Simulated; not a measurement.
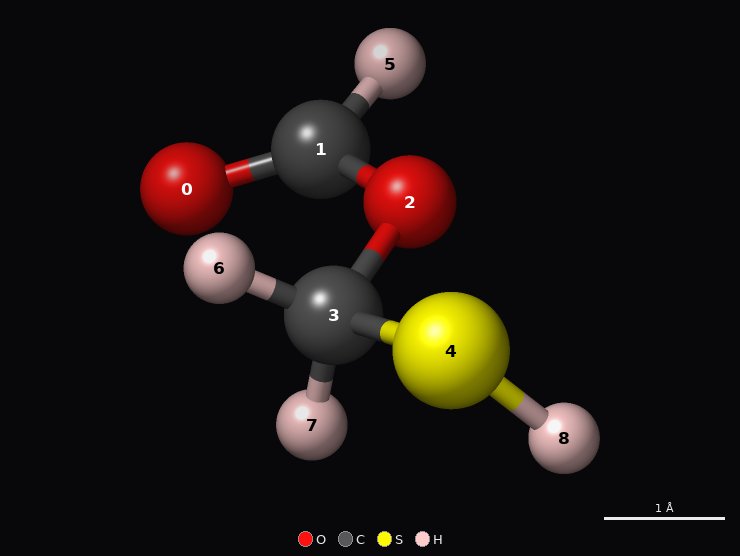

The structure as it stands in the input. Atoms are numbered from 0, in the order of the input.

Input:

```yaml
crystal:
  periodic: [false, false, false]
  atoms:
    - {symbol: O, position_ang: [-1.677181, 0.093150, 1.365581]}
    - {symbol: C, position_ang: [-1.605942, -0.245590, 0.221233]}
    - {symbol: O, position_ang: [-0.508223, -0.205961, -0.536081]}
    - {symbol: C, position_ang: [0.662892, 0.289770, 0.122496]}
    - {symbol: S, position_ang: [1.976471, 0.554528, -1.054268]}
    - {symbol: H, position_ang: [-2.441276, -0.639115, -0.375591]}
    - {symbol: H, position_ang: [0.446288, 1.254236, 0.583701]}
    - {symbol: H, position_ang: [0.959892, -0.407763, 0.904964]}
    - {symbol: H, position_ang: [2.275579, -0.739658, -1.249234]}
basis:
  gaussian: {orbitals: "6-31G*"}
hamiltonian: {xc: {name: BLYP}}
md: {timestep: 2 fs, n_steps: 20, ensemble: nve, temperature: 500, initial_velocities: maxwell_boltzmann, seed: 387}
```

Command:

```sh
dft run in.yaml --threads 2 --pin off --events-out ev --progress --plain --max-ram 4352MiB
```

What the program printed (its end):

```
mean field -17065.68231154 eV, -627.1522574142 hartree, gradient 2.1e-5 eV, S^2 0.000000; 1 other end points of the search recorded, 0 dependent functions left out
the calculation of the forces begins
reference -17065.68258723 eV, -627.1522675456 hartree; 24, 24 occupied and 63, 63 virtual orbitals, 990 factors
md step    20: t =    40.00 fs  T =   226.4 K  F+E_penalty+E_count = -17065.68231154 eV  E_kin = 0.204844 eV  conserved = -17065.47746765 eV  (29 SCF iters)
Total energy: -17065.68258723 eV, -627.1522675456 hartree
Atom 0 at    -1.845642     0.001296     1.414779 Å, force     0.242572    -0.402326    -0.916780 eV/Å
Atom 1 at    -1.645589    -0.298492     0.238642 Å, force     1.405793     1.631092     2.460805 eV/Å
Atom 2 at    -0.483306    -0.108454    -0.458067 Å, force    -0.686992    -0.564258    -1.303033 eV/Å
Atom 3 at     0.689317     0.410050     0.099836 Å, force     1.280158    -0.476107     3.595031 eV/Å
Atom 4 at     2.055161     0.516510    -1.111851 Å, force    -0.113205     1.586852     0.315913 eV/Å
Atom 5 at    -2.350446    -0.665908    -0.444648 Å, force    -1.485100    -0.935517    -1.252655 eV/Å
Atom 6 at     0.551875     1.391683     0.590396 Å, force    -0.168553     0.278304    -0.629873 eV/Å
Atom 7 at     1.011771    -0.207320     1.062042 Å, force    -0.487868     0.482182    -1.816189 eV/Å
Atom 8 at     1.960380    -0.734150    -1.469003 Å, force     0.013195    -1.600222    -0.453221 eV/Å
Dipole moment:     0.070977    -0.206265    -0.202309 e Å
```

Self-consistency was reached.

The run behind this (9 atoms in its input) needed 32 s (wall time) on 2 threads of Arm Neoverse V1. The host was shared, so the time is rough. The program was a development build.
